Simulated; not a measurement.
## Bands by layer and vacuum level of the (110) face of zinc-blende BN (10-atom slab)

How far below the vacuum do the levels of the (110) face of zinc-blende BN (10-atom slab) lie, and where along the normal do they sit?

Program: an electronic-structure code. Level of theory: DFT, PBEsol, plane-wave PAW, scalar-relativistic; PAW set soft_1. Results are calculated unless marked as measured.

**1. The starting structure**

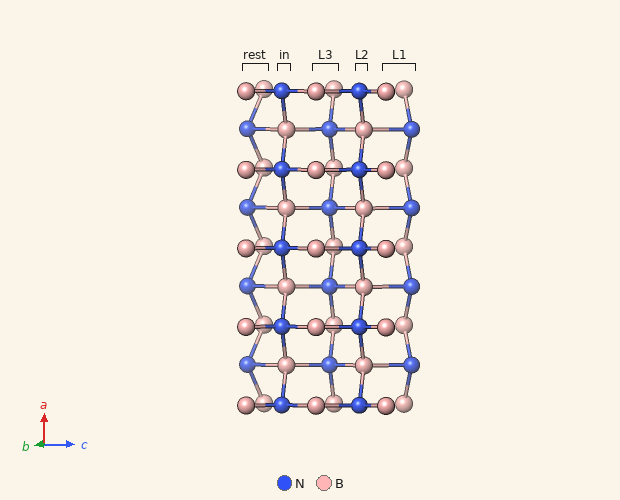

Start, viewed from the side, with the c axis across the page; nitrogen blue, boron pink. 4×1×1 cells are drawn. Some periodic images of atoms are drawn too.

The cell holds 10 atoms: 5 N and 5 B. Its edges and angles: a = 2.556 Å, b = 3.615 Å, c = 19.412 Å, α = 90.0°, β = 90.0°, γ = 90.0°. It derives from BN. How the cell was made: stoichiometric; both faces alike; atomic planes: 5. Regions: L1, 2 atoms (1 B and 1 N); L2, 2 atoms (1 B and 1 N); L3, 2 atoms (1 B and 1 N); in, 2 atoms (1 B and 1 N); rest, 2 atoms (1 B and 1 N). Vacuum lies along c.

Coordinates:

```cif
data_structure
_symmetry_space_group_name_H-M 'P 1'
_symmetry_Int_Tables_number 1
_cell_length_a 2.5562
_cell_length_b 3.6150
_cell_length_c 19.4124
_cell_angle_alpha 90.000
_cell_angle_beta 90.000
_cell_angle_gamma 90.000
_cell_volume 179.38
loop_
_atom_site_label
_atom_site_type_symbol
_atom_site_fract_x
_atom_site_fract_y
_atom_site_fract_z
_atom_site_occupancy
N1 N 0.50000 0.25000 0.63941 1
B2 B 0.00000 0.00000 0.61880 1
B3 B 0.50000 0.50000 0.56584 1
N4 N 0.00000 0.75000 0.56584 1
B5 B 0.00000 0.00000 0.50000 1
N6 N 0.50000 0.25000 0.50000 1
B7 B 0.50000 0.50000 0.43416 1
N8 N 0.00000 0.75000 0.43416 1
B9 B 0.00000 0.00000 0.38120 1
N10 N 0.50000 0.25000 0.36059 1
```

**2. Relaxing the atoms**

Levels and vacuum steps follow bond lengths, so the atoms are relaxed first. 2 atoms are held to stand for the bulk.

File input.yaml:

```yaml
crystal:
  lattice:
    - [2.556191014, 0.0, 0.0]
    - [0.0, 3.615, 0.0]
    - [0.0, 0.0, 19.412382028]
  atoms:
    - { symbol: "N", position: [0.5, 0.25, 0.639405407] }
    - { symbol: B, position: [0.0, 0.0, 0.618800001] }
    - { symbol: B, position: [0.5, 0.5, 0.56583919] }
    - { symbol: "N", position: [1.0, 0.75, 0.56583919] }
    - { symbol: B, position: [0.0, 0.0, 0.5] }
    - { symbol: "N", position: [0.5, 0.25, 0.5] }
    - { symbol: B, position: [0.5, 0.5, 0.43416081] }
    - { symbol: "N", position: [1.0, 0.75, 0.43416081] }
    - { symbol: B, position: [0.0, 0.0, 0.381199999] }
    - { symbol: "N", position: [0.5, 0.25, 0.360594593] }
kpoints:
  mp_grid: { grid: [8, 6, 1] }
scf:
  occupations: { method: fermi_dirac, width: 0.02 }
  n_extra_bands: 10
hamiltonian:
  xc: pbesol
  pseudopotentials: { kind: paw, paw: { folder: soft_1 }, xc_functional: pbe }
output:
  forces: true
  write_potential: true
  volumetric_format: []
relax:
  f_tol: 0.03
  max_steps: 45
  constraints: [{ sites: [4, 5] }]
```

Run with:

```sh
$ dft run input.yaml --threads 4 --pin off --max-ram 11264MiB --backend cpu --events-out ev --progress --plain --runs-dir out
```

Numbers of over 12 decimals in the logs are rounded to 6 here.

The program printed:

```text
scf.n_extra_bands = 10 over 20 filled bands (N_el = 40.0): the run solves 30 bands
Engine: dft, x86_64-unknown-linux-gnu
Pseudopotentials: kind: paw
Pseudopotential: N, paw, valence charge 5, recommended cutoff 420 eV (normal), soft_1/N.paw
Pseudopotential: B, paw, valence charge 3, recommended cutoff 420 eV (normal), soft_1/B.paw
Functional definition: PBEsol
  exchange = pbesol_x
  correlation = pbesol_c
Crystal: 10 atoms, lattice volume = 179.383 Å³
Basis set: ecut = 420 eV, 3537 PW (Γ), exchange–correlation on 36×50×270 points (8 copies of the dense FFT grid, shifted against one another)
Bands: 30, of which v1, the nominal top of the filled ones, is band 20 counted from 1 (19 counted from 0)
Symmetry: 4 space group operations
Space group: Pmm2 (ITA 25), of the structure as read, at distance tolerance 5.6e-5 Å
k-points: 20 of 48 (time reversal used)
Non-local potential: N, projectors of the file, l = 0: 2, l = 1: 2, l = 2: 1
Non-local potential: B, projectors of the file, l = 0: 2, l = 1: 2, l = 2: 1
PAW form: soft (Blöchl's): semilocal exchange-correlation on the pseudo side does not see the compensation charge
PAW frozen core: N, regenerated for the run's functional, and the local potential with it (the file was generated under x = pbe(κ = 0.804, μ = 0.219515), c = pbe(β = 0.066725))
PAW frozen core: B, regenerated for the run's functional, and the local potential with it (the file was generated under x = pbe(κ = 0.804, μ = 0.219515), c = pbe(β = 0.066725))
PAW one-centre angular grid: N, 110 points (default); XC on 64 Gauss nodes
PAW one-centre angular grid: B, 110 points (default); XC on 64 Gauss nodes
Initial density: superposition of atomic densities (neutral atoms: chi_scale 0, normalization atom)
Initial wavefunctions: pseudopotential atomic-orbital guess
Functional: x = pbesol(κ = 0.804, μ = 0.123457), c = pbesol(β = 0.046)
SCF iter   1: F=—  HF=-2668.342578 eV  |F-HF|=—  |Δ(HF+E_count)|=         —  Δρ=1.00e-1  dr2=1.69e1  ethr=3.10e-3  ⟨swp⟩=9.0  Hψ=3708  notcnv=0  defer=1
preconditioner: auto → Resta (q_TF=auto, 2.125 Å⁻¹)  ε∞=2.1  [insulator: Δε(μ)=4.176 eV  Ē_g=16.660 eV  σ=0.020 eV  W_gap=1.00  n_scr=26 (ndim 8)  ℏωp=17.5 eV  f_vac=0.563  D(μ)=0.00/eV (n_scr^D=0)  ε∞_Penn≈2.1  vacuum switching on, ρ_ref=2.0e-2 e/Å³]
SCF iter   2: F=—  HF=-2663.465995 eV  |F-HF|=—  |Δ(HF+E_count)|=    4.88e0  Δρ=4.23e-2  dr2=2.15e0  ethr=3.10e-3  ⟨swp⟩=3.8  Hψ=1750  notcnv=0  defer=103
SCF iter   3: F=—  HF=-2663.049652 eV  |F-HF|=—  |Δ(HF+E_count)|=   4.16e-1  Δρ=1.91e-2  dr2=5.49e-1  ethr=3.10e-3  ⟨swp⟩=2.8  Hψ=1098  notcnv=0  defer=109
SCF iter   4: F=—  HF=-2662.950821 eV  |F-HF|=—  |Δ(HF+E_count)|=   9.88e-2  Δρ=6.89e-3  dr2=9.12e-2  ethr=1.37e-3  ⟨swp⟩=3.2  Hψ=1169  notcnv=0  defer=108
SCF iter   5: F=—  HF=-2662.934916 eV  |F-HF|=—  |Δ(HF+E_count)|=   1.59e-2  Δρ=1.22e-3  dr2=1.40e-3  ethr=2.28e-4  ⟨swp⟩=3.5  Hψ=1189  notcnv=0  defer=103
SCF iter   6: F=—  HF=-2662.935658 eV  |F-HF|=—  |Δ(HF+E_count)|=   7.42e-4  Δρ=3.12e-4  dr2=1.09e-4  ethr=3.51e-6  ⟨swp⟩=2.8  Hψ=1337  notcnv=0  defer=104
SCF iter   7: F=-2662.935698 eV  HF=-2662.935699 eV  |F-HF|=1.29e-6  |Δ(HF+E_count)|=   4.13e-5  Δρ=7.35e-5  dr2=9.71e-6  ethr=5.63e-8  ⟨swp⟩=12.3  Hψ=5901  notcnv=0
SCF 1 converged in 7 iterations: F = -2662.935698 eV  dr2 = 9.71e-6
  greatest PAW one-centre occupation: 0.800 electrons in one spin orbital (limit 2), on the N atom at site 7 (counted from 0), in its partial waves of l = 0
relax step   1: F+E_penalty+E_count = -2662.93569768 eV  Δ(F+E_penalty+E_count) = +0.000e0 eV  max|allowed force component| = 7.902e0 eV/Å  Δτ_max = 0.0000 Å  (7 SCF iters, dr2 threshold 2.25e-5 eV, accepted)
Initial density: handed on by an earlier stage of this run
Initial wavefunctions: those handed on with the density
iter 1 solved again at ethr=1.04e-3 eV; its pass at ethr=3.10e-3 eV (dr2=4.15e-1 eV) is discarded
SCF iter   1: F=—  HF=-2665.069869 eV  |F-HF|=—  |Δ(HF+E_count)|=         —  Δρ=1.70e-2  dr2=4.21e-1  ethr=1.04e-3  ⟨swp⟩=1.1  Hψ=2955  notcnv=0  defer=96
preconditioner: auto → Resta (q_TF=auto, 2.125 Å⁻¹)  ε∞=2.2  [insulator: Δε(μ)=2.301 eV  Ē_g=16.015 eV  σ=0.020 eV  W_gap=1.00  n_scr=26 (ndim 8)  ℏωp=17.5 eV  f_vac=0.585  D(μ)=0.00/eV (n_scr^D=0)  ε∞_Penn≈2.2  vacuum switching on, ρ_ref=1.9e-2 e/Å³]
SCF iter   2: F=—  HF=-2664.948651 eV  |F-HF|=—  |Δ(HF+E_count)|=   1.21e-1  Δρ=5.60e-3  dr2=4.37e-2  ethr=1.04e-3  ⟨swp⟩=2.9  Hψ=979  notcnv=0  defer=96
SCF iter   3: F=—  HF=-2664.941197 eV  |F-HF|=—  |Δ(HF+E_count)|=   7.45e-3  Δρ=2.67e-3  dr2=6.88e-3  ethr=1.09e-4  ⟨swp⟩=4.1  Hψ=1223  notcnv=0  defer=103
SCF iter   4: F=—  HF=-2664.940721 eV  |F-HF|=—  |Δ(HF+E_count)|=   4.76e-4  Δρ=8.18e-4  dr2=7.75e-4  ethr=1.72e-5  ⟨swp⟩=3.1  Hψ=1189  notcnv=0  defer=97
SCF iter   5: F=—  HF=-2664.940783 eV  |F-HF|=—  |Δ(HF+E_count)|=   6.24e-5  Δρ=1.98e-4  dr2=4.57e-5  ethr=2.50e-7  ⟨swp⟩=13.1  Hψ=6128  notcnv=0
SCF iter   6: F=-2664.940799 eV  HF=-2664.940801 eV  |F-HF|=1.82e-6  |Δ(HF+E_count)|=   1.82e-5  Δρ=6.11e-5  dr2=5.29e-6  ethr=1.14e-7  ⟨swp⟩=13.6  Hψ=5422  notcnv=0
SCF 2 converged in 6 iterations: F = -2664.940799 eV  dr2 = 5.29e-6
  Residual-converged pass: ⟨swp⟩=1.1  Hψ=681  notcnv=0  max |occ|·‖R‖ = 7.1e-9 eV (tolerance 1.0e-8 eV)  dr2=5.29e-6  dr2_onsite=2.52e-7  max |Δocc| = 0.0e0
  greatest PAW one-centre occupation: 0.794 electrons in one spin orbital (limit 2), on the N atom at site 7 (counted from 0), in its partial waves of l = 0
relax step   2: F+E_penalty+E_count = -2664.94079943 eV  Δ(F+E_penalty+E_count) = -2.005e0 eV  max|allowed force component| = 3.727e0 eV/Å  Δτ_max = 0.0962 Å  (6 SCF iters, dr2 threshold 1.00e-4 eV, accepted)
iter 1 solved again at ethr=1.41e-3 eV; its pass at ethr=3.10e-3 eV (dr2=5.64e-1 eV) is discarded
SCF iter   1: F=—  HF=-2665.705064 eV  |F-HF|=—  |Δ(HF+E_count)|=         —  Δρ=1.78e-2  dr2=5.73e-1  ethr=1.41e-3  ⟨swp⟩=1.0  Hψ=3136  notcnv=0  defer=77
preconditioner: auto → Resta (q_TF=auto, 2.125 Å⁻¹)  ε∞=2.2  [insulator: Δε(μ)=2.158 eV  Ē_g=16.172 eV  σ=0.020 eV  W_gap=1.00  n_scr=26 (ndim 8)  ℏωp=17.5 eV  f_vac=0.595  D(μ)=0.00/eV (n_scr^D=0)  ε∞_Penn≈2.2  vacuum switching on, ρ_ref=1.9e-2 e/Å³]
SCF iter   2: F=—  HF=-2665.532884 eV  |F-HF|=—  |Δ(HF+E_count)|=   1.72e-1  Δρ=5.95e-3  dr2=4.25e-2  ethr=1.41e-3  ⟨swp⟩=3.3  Hψ=1074  notcnv=0  defer=77
SCF iter   3: F=—  HF=-2665.526144 eV  |F-HF|=—  |Δ(HF+E_count)|=   6.74e-3  Δρ=2.20e-3  dr2=4.42e-3  ethr=1.06e-4  ⟨swp⟩=3.5  Hψ=1157  notcnv=0  defer=86
SCF iter   4: F=—  HF=-2665.526417 eV  |F-HF|=—  |Δ(HF+E_count)|=   2.73e-4  Δρ=8.00e-4  dr2=8.13e-4  ethr=1.10e-5  ⟨swp⟩=2.7  Hψ=1155  notcnv=0  defer=88
SCF iter   5: F=—  HF=-2665.526445 eV  |F-HF|=—  |Δ(HF+E_count)|=   2.72e-5  Δρ=2.14e-4  dr2=5.50e-5  ethr=2.50e-7  ⟨swp⟩=12.5  Hψ=6112  notcnv=0
SCF iter   6: F=-2665.526464 eV  HF=-2665.526464 eV  |F-HF|=4.22e-8  |Δ(HF+E_count)|=   1.92e-5  Δρ=4.74e-5  dr2=3.00e-6  ethr=1.37e-7  ⟨swp⟩=13.3  Hψ=5294  notcnv=0
SCF 3 converged in 6 iterations: F = -2665.526464 eV  dr2 = 3.00e-6
  Residual-converged pass: ⟨swp⟩=1.0  Hψ=680  notcnv=0  max |occ|·‖R‖ = 7.0e-9 eV (tolerance 1.0e-8 eV)  dr2=3.00e-6  dr2_onsite=1.23e-7  max |Δocc| = 0.0e0
  greatest PAW one-centre occupation: 0.794 electrons in one spin orbital (limit 2), on the N atom at site 9 (counted from 0), in its partial waves of l = 0
relax step   3: F+E_penalty+E_count = -2665.52646367 eV  Δ(F+E_penalty+E_count) = -5.857e-1 eV  max|allowed force component| = 4.221e-1 eV/Å  Δτ_max = 0.1040 Å  (6 SCF iters, dr2 threshold 1.00e-4 eV, accepted)
SCF iter   1: F=—  HF=-2665.565981 eV  |F-HF|=—  |Δ(HF+E_count)|=         —  Δρ=5.45e-3  dr2=4.48e-2  ethr=1.79e-3  ⟨swp⟩=4.3  Hψ=1537  notcnv=0  defer=87
preconditioner: auto → Resta (q_TF=auto, 2.125 Å⁻¹)  ε∞=2.2  [insulator: Δε(μ)=2.116 eV  Ē_g=15.786 eV  σ=0.020 eV  W_gap=1.00  n_scr=26 (ndim 8)  ℏωp=17.5 eV  f_vac=0.589  D(μ)=0.00/eV (n_scr^D=0)  ε∞_Penn≈2.2  vacuum switching on, ρ_ref=1.8e-2 e/Å³]
SCF iter   2: F=—  HF=-2665.552330 eV  |F-HF|=—  |Δ(HF+E_count)|=   1.37e-2  Δρ=2.23e-3  dr2=5.07e-3  ethr=1.12e-4  ⟨swp⟩=3.2  Hψ=1274  notcnv=0  defer=83
SCF iter   3: F=—  HF=-2665.551445 eV  |F-HF|=—  |Δ(HF+E_count)|=   8.85e-4  Δρ=6.22e-4  dr2=3.15e-4  ethr=1.27e-5  ⟨swp⟩=2.1  Hψ=981  notcnv=0  defer=83
SCF iter   4: F=—  HF=-2665.551456 eV  |F-HF|=—  |Δ(HF+E_count)|=   1.13e-5  Δρ=1.39e-4  dr2=3.72e-5  ethr=7.88e-7  ⟨swp⟩=2.0  Hψ=917  notcnv=0  defer=83
SCF iter   5: F=-2665.551459 eV  HF=-2665.551460 eV  |F-HF|=8.46e-7  |Δ(HF+E_count)|=   3.40e-6  Δρ=4.12e-5  dr2=3.05e-6  ethr=2.78e-8  ⟨swp⟩=13.3  Hψ=5277  notcnv=0
SCF 4 converged in 5 iterations: F = -2665.551459 eV  dr2 = 3.05e-6
  greatest PAW one-centre occupation: 0.793 electrons in one spin orbital (limit 2), on the N atom at site 9 (counted from 0), in its partial waves of l = 0
relax step   4: F+E_penalty+E_count = -2665.55145896 eV  Δ(F+E_penalty+E_count) = -2.500e-2 eV  max|allowed force component| = 1.128e-1 eV/Å  Δτ_max = 0.0373 Å  (5 SCF iters, dr2 threshold 1.11e-5 eV, accepted)
SCF iter   1: F=—  HF=-2665.553154 eV  |F-HF|=—  |Δ(HF+E_count)|=         —  Δρ=9.66e-4  dr2=1.04e-3  ethr=5.74e-5  ⟨swp⟩=3.2  Hψ=1506  notcnv=0  defer=81
preconditioner: auto → Resta (q_TF=auto, 2.125 Å⁻¹)  ε∞=2.2  [insulator: Δε(μ)=2.120 eV  Ē_g=15.832 eV  σ=0.020 eV  W_gap=1.00  n_scr=26 (ndim 8)  ℏωp=17.5 eV  f_vac=0.591  D(μ)=0.00/eV (n_scr^D=0)  ε∞_Penn≈2.2  vacuum switching on, ρ_ref=1.8e-2 e/Å³]
SCF iter   2: F=—  HF=-2665.552856 eV  |F-HF|=—  |Δ(HF+E_count)|=   2.98e-4  Δρ=4.45e-4  dr2=1.68e-4  ethr=2.59e-6  ⟨swp⟩=2.1  Hψ=1071  notcnv=0  defer=81
SCF iter   3: F=—  HF=-2665.552827 eV  |F-HF|=—  |Δ(HF+E_count)|=   2.96e-5  Δρ=1.04e-4  dr2=8.89e-6  ethr=4.21e-7  ⟨swp⟩=2.2  Hψ=889  notcnv=0  defer=81
SCF iter   4: F=—  HF=-2665.552851 eV  |F-HF|=—  |Δ(HF+E_count)|=   2.46e-5  Δρ=2.39e-5  dr2=8.92e-7  ethr=2.22e-8  ⟨swp⟩=2.0  Hψ=905  notcnv=0  defer=81
SCF iter   5: F=—  HF=-2665.552851 eV  |F-HF|=—  |Δ(HF+E_count)|=   2.91e-8  Δρ=8.93e-6  dr2=1.31e-7  ethr=2.50e-10  ⟨swp⟩=11.8  Hψ=4684  notcnv=0
SCF iter   6: F=-2665.552851 eV  HF=-2665.552851 eV  |F-HF|=4.44e-9  |Δ(HF+E_count)|=   1.73e-8  Δρ=2.51e-6  dr2=9.04e-9  ethr=2.50e-10  ⟨swp⟩=11.1  Hψ=4239  notcnv=0
SCF 5 converged in 6 iterations: F = -2665.552851 eV  dr2 = 9.04e-9
relax step   5: F+E_penalty+E_count = -2665.55285121 eV  Δ(F+E_penalty+E_count) = -1.392e-3 eV  max|allowed force component| = 3.449e-2 eV/Å  Δτ_max = 0.0077 Å  (6 SCF iters, accepted)
SCF iter   1: F=—  HF=-2665.552933 eV  |F-HF|=—  |Δ(HF+E_count)|=         —  Δρ=2.24e-4  dr2=1.19e-4  ethr=7.36e-7  ⟨swp⟩=2.5  Hψ=1563  notcnv=0  defer=81
preconditioner: auto → Resta (q_TF=auto, 2.125 Å⁻¹)  ε∞=2.2  [insulator: Δε(μ)=2.118 eV  Ē_g=15.831 eV  σ=0.020 eV  W_gap=1.00  n_scr=26 (ndim 8)  ℏωp=17.5 eV  f_vac=0.590  D(μ)=0.00/eV (n_scr^D=0)  ε∞_Penn≈2.2  vacuum switching on, ρ_ref=1.8e-2 e/Å³]
SCF iter   2: F=—  HF=-2665.552901 eV  |F-HF|=—  |Δ(HF+E_count)|=   3.16e-5  Δρ=8.19e-5  dr2=8.68e-6  ethr=2.96e-7  ⟨swp⟩=2.4  Hψ=1011  notcnv=0  defer=81
SCF iter   3: F=—  HF=-2665.552920 eV  |F-HF|=—  |Δ(HF+E_count)|=   1.91e-5  Δρ=3.66e-5  dr2=1.27e-6  ethr=2.17e-8  ⟨swp⟩=2.2  Hψ=928  notcnv=0  defer=81
SCF iter   4: F=—  HF=-2665.552920 eV  |F-HF|=—  |Δ(HF+E_count)|=   2.05e-7  Δρ=1.05e-5  dr2=1.43e-7  ethr=3.17e-9  ⟨swp⟩=2.2  Hψ=978  notcnv=0  defer=81
SCF iter   5: F=-2665.552920 eV  HF=-2665.552920 eV  |F-HF|=1.28e-9  |Δ(HF+E_count)|=   1.59e-8  Δρ=2.48e-6  dr2=6.87e-9  ethr=2.50e-10  ⟨swp⟩=11.2  Hψ=4327  notcnv=0
SCF 6 converged in 5 iterations: F = -2665.552920 eV  dr2 = 6.87e-9
relax step   6: F+E_penalty+E_count = -2665.55292023 eV  Δ(F+E_penalty+E_count) = -6.902e-5 eV  max|allowed force component| = 1.698e-2 eV/Å  Δτ_max = 0.0012 Å  (5 SCF iters, accepted)
NSCF: frozen V_eff on 20 k-points
the band table was solved once a step of the walk had ended and its energy, with any forces and stress, was formed, with the checks that follow a solve (5075 applications of the Hamiltonian). They found nothing against the state; the energy, forces and stress were not computed again (output.eigenvalues in the input reference)
WARN: The output density's exchange-correlation potential varies sharply where the density is thin. Do not read a vacuum level from v_tot or v_xc, or from such a field of the output density. On a cell that repeats whose density bears no net charge and no dipole along the vacuum's axis use v_es (v_loc + v_h of the components); under efield.dipole_correction with no amplitude use v_es + v_field, which holds any externa [...]
SCF converged after 5 iterations
Free energy (F): -2665.552920 eV
Harris-Foulkes:  -2665.552920 eV  (|F-HF|=1.28e-9)
Internal energy: -2665.552920 eV  (E = F + TS)
E sigma→0 (E₀):  -2665.552920 eV
Fermi energy:    0.398739 eV
--- Per-component energies (eV) ---
  E_band       = -340.041383
  E_kinetic    = 906.443486
  E_local      = -24125.582417  (includes V_loc(G=0)·N_el)
  E_nonlocal   = 214.251580
  E_hartree    = 11675.437421
  E_xc         = -458.583560
  E_vxc        = -568.758888  (∫ρ·V_xc dr)
  E_paw        = -993.704995  (= ΣΔE_a)
  E_vpaw       = -117.270390  (= ΣTr[D̂ρ^β])
  E_aug_tail   = 0.004554  (compensation charges beyond the density's cutoff)
  E_ewald      = 10115.966961
  E_core_change = 0.214049  (= ΣΔE_core)
  E_smearing   = -0.000000  (= −TS)
  E_closure    = 0.000000  (closes the sum)
  Σ components = -2665.552920   (vs F -2665.552920, Δ=0.00e0)
--- Forces (eV/Å), atoms counted from 1 ---
  atom   1  N      0.00000000     0.01433416    -0.00821648
  atom   2  B      0.00000000    -0.00444124     0.00659910
  atom   3  B     -0.00000000    -0.00357014     0.00795370
  atom   4  N      0.00000000    -0.00392400    -0.01697628
  atom   5  B      0.00000000     0.06088583     0.00000000
  atom   6  N      0.00000000    -0.06564837     0.00000000
  atom   7  B     -0.00000000    -0.00357014    -0.00795370
  atom   8  N      0.00000000    -0.00392400     0.01697628
  atom   9  B      0.00000000    -0.00444124    -0.00659910
  atom  10  N      0.00000000     0.01433416     0.00821648
  max |Σ_I F_I| component: 3.50e-5 eV/Å
--- Band table (eV; the first three rows and the last of 20) ---
  k-point 0: bands = [... 16 lower, -2.3509, -1.5251, -1.2784, -0.7989, 3.6163, 4.7401, 4.8886, 5.7049, ... 6 higher]
  k-point 1: bands = [... 16 lower, -2.5651, -1.9499, -1.2084, -0.9230, 3.7056, 4.6636, 4.9851, 5.9742, ... 6 higher]
  k-point 2: bands = [... 16 lower, -3.1070, -2.8782, -1.5172, -0.8391, 3.7198, 4.3819, 5.7138, 6.8003, ... 6 higher]
  k-point 19: bands = [... 16 lower, -4.0275, -3.6168, -1.2538, -0.6601, 2.8882, 3.5236, 7.7028, 8.9989, ... 6 higher]
--- Relaxed structure (6 steps of the walk, 6 accepted, 0 SCFs on fresh bases) ---
  F+E_penalty+E_count = -2665.55292023 eV   max|allowed force component| = 1.698e-2 eV/Å
  atoms:
    - { symbol: N, position: [0.5, 0.232290, 0.631161] }
    - { symbol: B, position: [0, 0.049148, 0.620074] }
    - { symbol: B, position: [0.5, 0.498998, 0.568177] }
    - { symbol: N, position: [1.0, 0.742219, 0.567079] }
    - { symbol: B, position: [0.0, 0.0, 0.500000] }
    - { symbol: N, position: [0.5, 0.250000, 0.500000] }
    - { symbol: B, position: [0.5, 0.498998, 0.431823] }
    - { symbol: N, position: [1.0, 0.742219, 0.432921] }
    - { symbol: B, position: [0, 0.049148, 0.379926] }
    - { symbol: N, position: [0.5, 0.232290, 0.368839] }
```

Wall time 42 s (4 threads of Intel Xeon at 2.50GHz (Skylake/Cascade Lake), shared host); peak memory 0.49 GiB; 1.8 min of CPU time.

The steps of the relaxation:

```tsv
step	energy less that of the first step (eV)	largest force component (eV/Å)
1	0.0000	7.9018
2	-2.0051	3.7274
3	-2.5908	0.4221
4	-2.6158	0.1128
5	-2.6172	0.0345
6	-2.6172	0.0170
```

The run keeps the 4 symmetry operations that it works with, so distortions that break them were not tested.

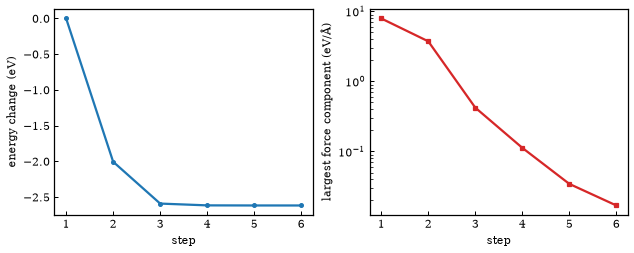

Energy and largest force along the relaxation.

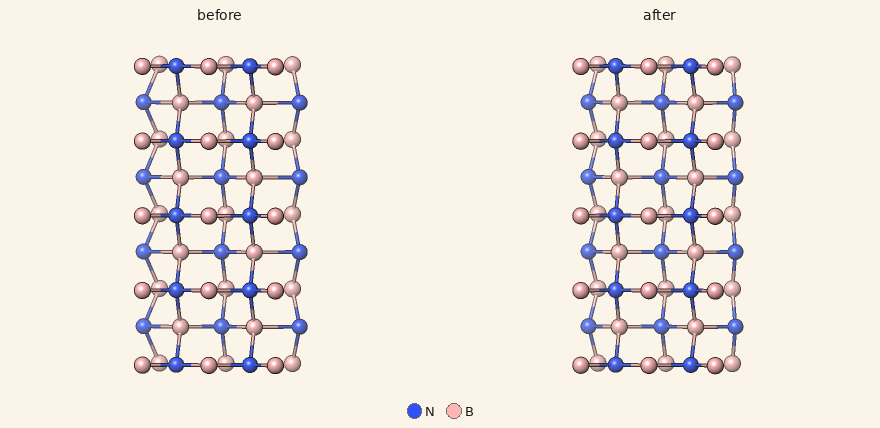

Before and after, at one scale.

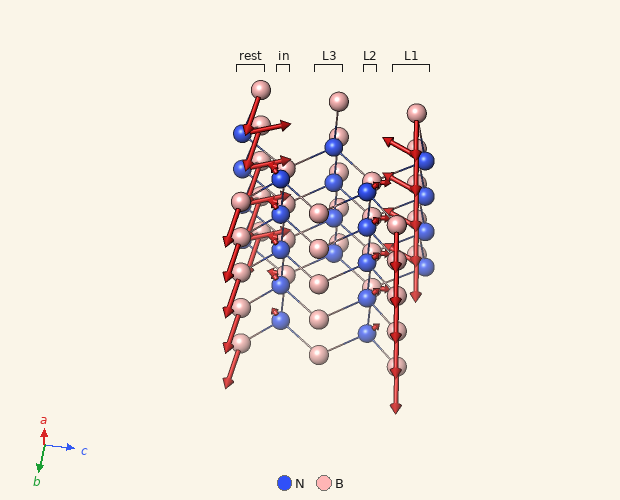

Displacements in the relaxation, exaggerated; the longest in the cell stands for 0.18 Å. 4×1×1 cells are drawn. Some periodic images of atoms are drawn too.

The atoms that moved most (Å):

```tsv
atom	dx	dy	dz	length
B9	0.000	0.178	-0.025	0.179
B2	0.000	0.178	0.025	0.179
N1	0.000	-0.064	-0.160	0.172
N10	0.000	-0.064	0.160	0.172
B7	0.000	-0.004	-0.045	0.046
B3	0.000	-0.004	0.045	0.046
N8	0.000	-0.028	-0.024	0.037
N4	0.000	-0.028	0.024	0.037
```

A gap read on the k-mesh alone can miss the band edges.

This step gave:

- free energy: -2665.5529 eV
- Fermi energy: 0.3987 eV
- symmetry operations: 4
- gap on the k-mesh: 2.117 eV
- ionisation potential, upper face: 6.554 eV
- upper vacuum level less the lowest empty level (Kohn–Sham affinity): 4.437 eV
- ionisation potential, lower face: 6.554 eV

The relaxation ends 262 meV an atom lower, with a largest force component of 0.017 eV/Å on the free atoms.

(Part 1 of 2 ends here.)

[Logs are printed without paths, hosts, clocks, repeated set-up lines and the standing remarks that a program may print on its own settings, such as how far it seeks lower states.]

[Hosts, paths, dates, database ids (printed as entryN), source tags and the programs' standing remarks are cut or masked in the printed files.]

[Maps of the electrostatic potential energy from the program leave out the sawtooth potential of an applied field or a dipole correction, so their vacuum need not be flat; work functions include it.]
